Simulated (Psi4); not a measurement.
PH: excited-state calculation

PH, multiplicity 3, SMILES [PH], computed with TDDFT (PBE0)/6-31G*, UKS (Psi4 1.11).

The geometry was optimised with PBE0/6-31G*.

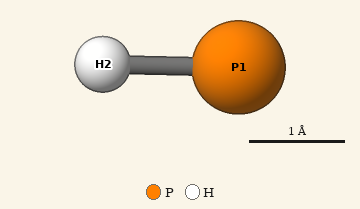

**Figure 1.** The input geometry (ball-and-stick view, seen at a tilt; atoms are numbered from 1 in the order of the input). Bond lengths as drawn: H–P 1.43 Å.

## Results in brief

- outcome: converged
- total energy: −341.726868 hartree
- basis functions: 21
- ⟨S²⟩: 2.007
- dipole moment: 0.72 D
- lowest excitation: 3.94 eV
- hardware: 1 thread of Intel Xeon @ 2.50GHz (Skylake/Cascade Lake), 12 GiB of memory available, shared host
- wall time: 10 s
- peak memory: 0.22 GiB

## The input (hp.dat)
```python
memory 1600 mb

molecule m {
  0 3
  P
  H 1 1.432858
  symmetry c1
}

set basis 6-31G*
set reference uks
set save_jk true

from psi4.driver.procrouting.response.scf_response import tdscf_excitations
energy_value, wavefunction = energy('pbe0', return_wfn=True)
states = tdscf_excitations(wavefunction, states=4, tda=False)
print_variables()
```

Launch command:
```bash
psi4 -i hp.dat -o hp.out -n 1
```

## What the program printed
```
Psi4 1.11 release

   => Loading Basis Set <=

    Name: 6-31G*
    Role: ORBITAL
    Keyword: BASIS

         ---------------------------------------------------------
                                   SCF
                              UKS Reference
                        1 Threads,   1525 MiB Core
         ---------------------------------------------------------

  ==> Geometry <==

    Molecular point group: c1
    Full point group: C_inf_v

    Geometry (in Angstrom), charge = 0, multiplicity = 3:

       Center              X                  Y                   Z               Mass
    ------------   -----------------  -----------------  -----------------  -----------------
         P            0.000000000000     0.000000000000    -0.045153173876    30.973761998420
         H            0.000000000000     0.000000000000     1.387704826124     1.007825032230

  Running in c1 symmetry.

  Rotational constants: A = ************  B =      8.41223  C =      8.41223 [cm^-1]
  Rotational constants: A = ************  B = 252192.29089  C = 252192.29089 [MHz]
  Nuclear repulsion =    5.539738173671083

  Charge       = 0
  Multiplicity = 3
  Electrons    = 16
  Nalpha       = 9
  Nbeta        = 7

  ==> Algorithm <==

  SCF Algorithm Type is DF.
  DIIS enabled.
  MOM disabled.
  Fractional occupation disabled.
  Guess Type is SAD.
  Energy threshold   = 1.00e-06
  Density threshold  = 1.00e-06
  Integral threshold = 1.00e-12

  ==> Primary Basis <==

  Basis Set: 6-31G*
    Blend: 6-31G*
    Number of shells: 10
    Number of basis functions: 21
    Number of Cartesian functions: 21
    Spherical Harmonics?: false
    Max angular momentum: 2

  ==> DFT Potential <==

   => LibXC <=

    Version 7.1.2

   => Composite Functional: PBE0 <=

    PBE0 Hyb-GGA Exchange-Correlation Functional

    Deriv               =              1
    GGA                 =           TRUE
    Meta                =          FALSE

    Exchange Hybrid     =           TRUE
    MP2 Hybrid          =          FALSE

   => Exchange Functionals <=

    0.7500   Perdew, Burke & Ernzerhof

   => Exact (HF) Exchange <=

    0.2500               HF

   => Correlation Functionals <=

    1.0000   Perdew, Burke & Ernzerhof

   => LibXC Density Thresholds  <==

    XC_HYB_GGA_XC_PBEH:  1.00E-15

   => Molecular Quadrature <=

    Radial Scheme          =       TREUTLER
    Pruning Scheme         =           NONE
    Nuclear Scheme         =       TREUTLER

    Blocking Scheme        =         OCTREE
    BS radius alpha        =              1
    Pruning alpha          =              1
    Radial Points          =             75
    Spherical Points       =            302
    Total Points           =          42939
    Total Blocks           =            383
    Max Points             =            256
    Max Functions          =             21
    Weights Tolerance      =       1.00E-15

   => Loading Basis Set <=

    Name: (6-31G* AUX)
    Role: JKFIT
    Keyword: DF_BASIS_SCF

  ==> Integral Setup <==

  DFHelper Memory: AOs need 0.001 GiB; user supplied 1.093 GiB.
  SCF_SUBTYPE=INCORE selected. In-core MEM_DF algorithm will be used.
  Using in-core AOs.

  ==> MemDFJK: Density-Fitted J/K Matrices <==

    J tasked:                   Yes
    K tasked:                   Yes
    wK tasked:                   No
    Memory [MiB]:              1118
    Algorithm:                 Core
    Schwarz Cutoff:           1E-12
    Mask sparsity (%):       0.0000
    Fitting Condition:        1E-10

   => Auxiliary Basis Set <=

  Basis Set: (6-31G* AUX)
    Blend: CC-PVDZ-JKFIT
    Number of shells: 45
    Number of basis functions: 155
    Number of Cartesian functions: 155
    Spherical Harmonics?: false
    Max angular momentum: 3

  Cached 100.0% of DFT collocation blocks in 0.025 [GiB].

  Minimum eigenvalue in the overlap matrix is 1.2320562830E-02.
  Reciprocal condition number of the overlap matrix is 3.0860097405E-03.
    Using symmetric orthogonalization.

  ==> Pre-Iterations <==

  SCF Guess: Superposition of Atomic Densities via on-the-fly atomic UHF (no occupation information).

   -------------------------
    Irrep   Nso     Nmo
   -------------------------
     A         21      21
   -------------------------
    Total      21      21
   -------------------------

  ==> Iterations <==

                           Total Energy        Delta E     RMS |[F,P]|

   @DF-UKS iter SAD:  -341.35687596536343   -3.41357e+02   0.00000e+00
   @DF-UKS iter   1:  -341.71590058159723   -3.59025e-01   5.95697e-03 DIIS/ADIIS
   @DF-UKS iter   2:  -341.72400301860608   -8.10244e-03   3.01503e-03 DIIS/ADIIS
   @DF-UKS iter   3:  -341.72679600696597   -2.79299e-03   3.83506e-04 DIIS/ADIIS
   @DF-UKS iter   4:  -341.72686171461498   -6.57076e-05   1.09974e-04 DIIS/ADIIS
   @DF-UKS iter   5:  -341.72686767642779   -5.96181e-06   2.13521e-05 DIIS
   @DF-UKS iter   6:  -341.72686787260625   -1.96178e-07   3.04529e-06 DIIS
   @DF-UKS iter   7:  -341.72686787750911   -4.90286e-09   5.01336e-07 DIIS
  Energy and wave function converged.

  ==> Post-Iterations <==

   Electrons on quadrature grid:
      Nalpha   =    8.9999999979 ; deviation = -2.117e-09
      Nbeta    =    6.9999999971 ; deviation = -2.884e-09
      Ntotal   =   15.9999999950 ; deviation = -5.001e-09

   @Spin Contamination Metric:   6.784895580E-03
   @S^2 Expected:                2.000000000E+00
   @S^2 Observed:                2.006784896E+00
   @S   Expected:                1.000000000E+00
   @S   Observed:                1.000000000E+00

    Orbital Energies [Eh]
    ---------------------

    Alpha Occupied:

       1A    -77.250800     2A     -6.638693     3A     -4.778036
       4A     -4.778036     5A     -4.769697     6A     -0.644117
       7A     -0.359982     8A     -0.270033     9A     -0.270033

    Alpha Virtual:

      10A      0.053387    11A      0.226909    12A      0.302463
      13A      0.304629    14A      0.304629    15A      0.636356
      16A      0.636356    17A      0.649386    18A      0.649386
      19A      0.715087    20A      1.064144    21A      3.415449

    Beta Occupied:

       1A    -77.242425     2A     -6.629522     3A     -4.764685
       4A     -4.759926     5A     -4.759926     6A     -0.569719
       7A     -0.331073

    Beta Virtual:

       8A     -0.100945     9A     -0.100945    10A      0.081408
      11A      0.264796    12A      0.318270    13A      0.360426
      14A      0.360426    15A      0.709314    16A      0.709314
      17A      0.740302    18A      0.748637    19A      0.748637
      20A      1.079476    21A      3.449108

    Final Occupation by Irrep:
              A
    DOCC [     7 ]
    SOCC [     2 ]
    NA   [     9 ]
    NB   [     7 ]

  @DF-UKS Final Energy:  -341.72686787750911

   => Energetics <=

    Nuclear Repulsion Energy =              5.5397381736710827
    One-Electron Energy =                -483.2003980202752018
    Two-Electron Energy =                 153.6142757192855868
    DFT Exchange-Correlation Energy =     -17.6804837501905467
    Empirical Dispersion Energy =           0.0000000000000000
    VV10 Nonlocal Energy =                  0.0000000000000000
    Total Energy =                       -341.7268678775091075

  UHF NO Occupations:
  HONO-2 :    7  A 1.9968981
  HONO-1 :    8  A 1.0000000
  HONO-0 :    9  A 1.0000000
  LUNO+0 :   10  A 0.0031019
  LUNO+1 :   11  A 0.0002952
  LUNO+2 :   12  A 0.0000001
  LUNO+3 :   13  A 0.0000000

Computation Completed

Properties will be evaluated at   0.000000,   0.000000,   0.000000 [a0]

Properties computed using the SCF density matrix

 Multipole Moments:

 ------------------------------------------------------------------------------------
     Multipole            Electronic (a.u.)      Nuclear  (a.u.)        Total (a.u.)
 ------------------------------------------------------------------------------------

 L = 1.  Multiply by 2.5417464519 to convert [e a0] to [Debye]
 Dipole X            :          0.0000000            0.0000000            0.0000000
 Dipole Y            :          0.0000000            0.0000000            0.0000000
 Dipole Z            :         -1.0596050            1.3424751            0.2828701
 Magnitude           :                                                    0.2828701

 ------------------------------------------------------------------------------------

	total time  =          2 seconds =       0.03 minutes

******************************************************************************************
**********                               WARNING                                **********
**********       The names of excited state variables changed between 1.5       **********
**********     and 1.6. For a quick solution, remove the symmetry specifier     **********
**********   from the variable name. For full details, see 'Notes on Psivars'   **********
**********                        in the documentation.                         **********
******************************************************************************************

         ---------------------------------------------------------
                         TDSCF excitation energies
         ---------------------------------------------------------

  ==> Options <==

     Residual threshold  : 1.0000e-04
     Initial guess       : denominators
     Reference           : UHF
     Solver type         : RPA (Hamiltonian)

  ==> Requested Excitations <==

      4 singlet states with A symmetry

  ==> Seeking the lowest 4 singlet states with A symmetry

                        Generalized Hamiltonian Solver

  ==> Options <==

    Max number of iterations        = 60
    Eigenvector tolerance           = 1.0000e-04
    Max number of expansion vectors = 800

  => Iterations <=
                              Max[D[value]]     Max[|R|]   # vectors
  HamiltonianSolver iter   1:   2.48331e-01  1.37512e-01     16
  HamiltonianSolver iter   2:   7.31245e-03  2.51768e-02     24
  HamiltonianSolver iter   3:   2.10225e-04  1.72838e-03     32
  HamiltonianSolver iter   4:   2.71792e-07  1.26848e-04     40
  HamiltonianSolver iter   5:   1.33547e-09  1.20521e-05     48      Converged

******************************************************************************************
**********                               WARNING                                **********
**********  Length-gauge rotatory strengths are **NOT** gauge-origin invariant  **********
******************************************************************************************

                                    Excitation Energy         Total Energy        Oscillator Strength             Rotatory Strength
     #   Sym: GS->ES (Trans)        au              eV              au          au (length)    au (velocity)    au (length)    au (velocity)
    ---- -------------------- --------------- --------------- --------------- --------------- --------------- --------------- ---------------
     1        A->A (1 A)       0.14463         3.93554        -341.58224       0.0180          0.0398          0.0000         -0.0000
     2        A->A (1 A)       0.14463         3.93554        -341.58224       0.0180          0.0398          0.0000         -0.0000
     3        A->A (1 A)       0.24658         6.70983        -341.48029       0.0015          0.0016         -0.0000         -0.0000
     4        A->A (1 A)       0.24658         6.70983        -341.48029       0.0015          0.0016          0.0000          0.0000

Contributing excitations and de-excitations
Only contributions with abs(coeff) > 1.00e-01 will be printed:

Excited State    1 (1 A):   0.14463 au   315.04 nm f = 0.0180
Alpha orbitals:
  Sums of squares: Xssq =  5.881936e-03; Yssq =  2.721844e-03; Xssq - Yssq =  3.160092e-03
Beta orbitals:
  Sums of squares: Xssq =  9.971219e-01; Yssq =  2.819555e-04; Xssq - Yssq =  9.968399e-01
      7a (b) ->   8a (b)    0.997786 (99.558%)

Excited State    2 (1 A):   0.14463 au   315.04 nm f = 0.0180
Alpha orbitals:
  Sums of squares: Xssq =  5.881936e-03; Yssq =  2.721844e-03; Xssq - Yssq =  3.160092e-03
Beta orbitals:
  Sums of squares: Xssq =  9.971219e-01; Yssq =  2.819555e-04; Xssq - Yssq =  9.968399e-01
      7a (b) ->   9a (b)   -0.997786 (99.558%)

Excited State    3 (1 A):   0.24658 au   184.78 nm f = 0.0015
Alpha orbitals:
  Sums of squares: Xssq =  9.812695e-01; Yssq =  1.611090e-04; Xssq - Yssq =  9.811084e-01
      9a (a) ->  10a (a)    0.989684 (97.947%)
Beta orbitals:
  Sums of squares: Xssq =  2.013985e-02; Yssq =  1.248268e-03; Xssq - Yssq =  1.889158e-02
      6a (b) ->   9a (b)   -0.137770 ( 1.898%)

Excited State    4 (1 A):   0.24658 au   184.78 nm f = 0.0015
Alpha orbitals:
  Sums of squares: Xssq =  9.812695e-01; Yssq =  1.611090e-04; Xssq - Yssq =  9.811084e-01
      8a (a) ->  10a (a)   -0.989684 (97.947%)
Beta orbitals:
  Sums of squares: Xssq =  2.013985e-02; Yssq =  1.248268e-03; Xssq - Yssq =  1.889158e-02
      6a (b) ->   8a (b)    0.137770 ( 1.898%)

******************************************************************************************
**********                               WARNING                                **********
**********       The names of excited state variables changed between 1.5       **********
**********     and 1.6. For a quick solution, remove the symmetry specifier     **********
**********   from the variable name. For full details, see 'Notes on Psivars'   **********
**********                        in the documentation.                         **********
******************************************************************************************

  Variable Map:
  ----------------------------------------------------------------------------
  "CURRENT ENERGY"              =>    -341.726867877509
  "CURRENT REFERENCE ENERGY"    =>    -341.726867877509
  "DD SOLVATION ENERGY"         =>       0.000000000000
  "DFT FUNCTIONAL TOTAL ENERGY" =>    -341.726867877509
  "DFT TOTAL ENERGY"            =>    -341.726867877509
  "DFT VV10 ENERGY"             =>       0.000000000000
  "DFT XC ENERGY"               =>     -17.680483750191
  "GRID ELECTRONS ALPHA"        =>       8.999999997883
  "GRID ELECTRONS BETA"         =>       6.999999997116
  "GRID ELECTRONS TOTAL"        =>      15.999999994999
  "NUCLEAR REPULSION ENERGY"    =>       5.539738173671
  "ONE-ELECTRON ENERGY"         =>    -483.200398020275
  "PCM POLARIZATION ENERGY"     =>       0.000000000000
  "PE ENERGY"                   =>       0.000000000000
  "SCF ITERATION ENERGY"        =>    -341.726867877509
  "SCF ITERATIONS"              =>       7.000000000000
  "SCF TOTAL ENERGY"            =>    -341.726867877509
  "TWO-ELECTRON ENERGY"         =>     153.614275719286
  "XC GRID RADIAL POINTS"       =>      75.000000000000
  "XC GRID SPHERICAL POINTS"    =>     302.000000000000
  "XC GRID TOTAL POINTS"        =>   42939.000000000000

  Array Variable Map:
  ----------------------------------------------------------------------------
  "CURRENT DIPOLE"              =>       0.000000000000 ... 0.282870124632 1 by 3
  "SCF DIPOLE"                  =>       0.000000000000 ... 0.282870124632 1 by 3
  "SCF TOTAL ENERGIES"          =>    -341.356875965363 ... -341.726867877509 1 by 8

    Psi4 run time: 0:00:08.07
```

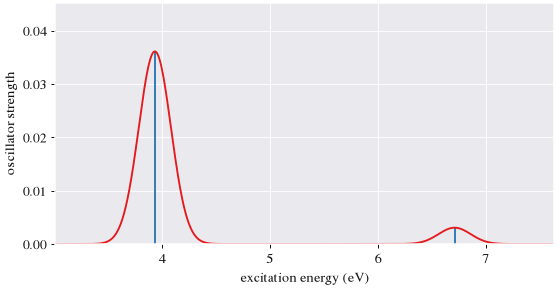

**Figure 2.** Computed excitations as sticks (degenerate states added up, dark ones marked on the axis), with a Gaussian envelope of 0.35 eV full width at half maximum, scaled to the tallest. Of the 4 states the lowest lies at 3.94 eV (f = 0.018); the strongest line is at 3.94 eV, or 315 nm (f = 0.036, summed over 2 states that lie within 0.004 eV).
